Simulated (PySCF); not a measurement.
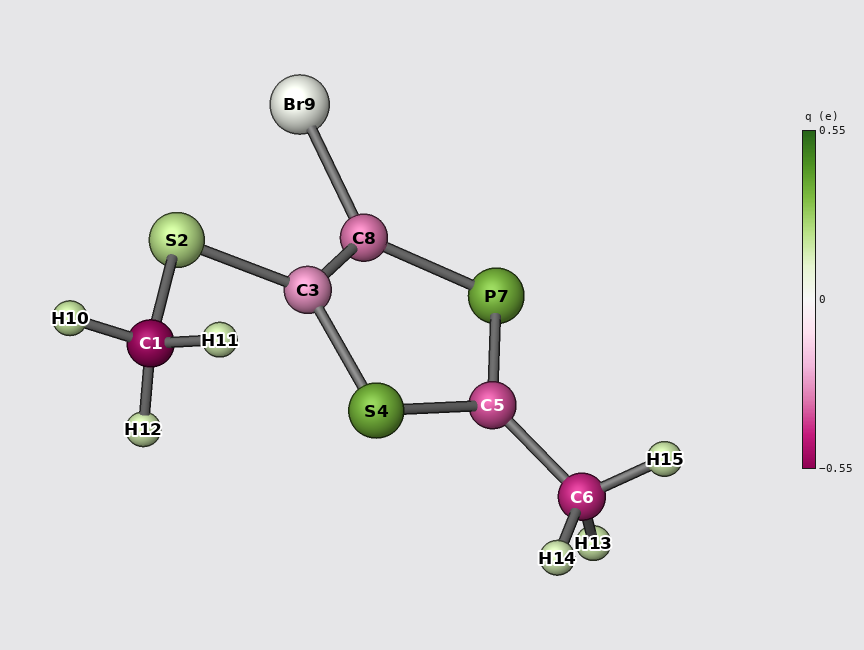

Atoms are coloured by their IAO charges. The computed structure is the end point of a GFN2-xTB optimisation. No frequency run is at hand to confirm it as a minimum. Level of theory: PBE0/pcSseg-1, gas phase (PySCF 2.14.0).

Question: Which atom carries the highest charge (most positive or least negative)?

Answer: S4 (0.35 e).

Question: And the lowest?

Answer: C1 (−0.52 e).

Give the IAO charges atom by atom.

| atom | value (e) |
| --- | --- |
| C1 | −0.52 |
| S2 | 0.21 |
| C3 | −0.28 |
| S4 | 0.35 |
| C5 | −0.38 |
| C6 | −0.42 |
| P7 | 0.34 |
| C8 | −0.33 |
| Br9 | 0.03 |
| H10 | 0.18 |
| H11 | 0.16 |
| H12 | 0.16 |
| H13 | 0.17 |
| H14 | 0.15 |
| H15 | 0.17 |

The geometry is semi-empirical. Around Br, P such bond lengths and angles can be off by a tenth of an ångström or more and by several degrees, and values that hang on the shape move with them.

Time and hardware: the PBE0/pcSseg-1 NMR shielding run behind this (15 atoms in its input) took 1.9 min of wall time on one thread (processor not recorded).
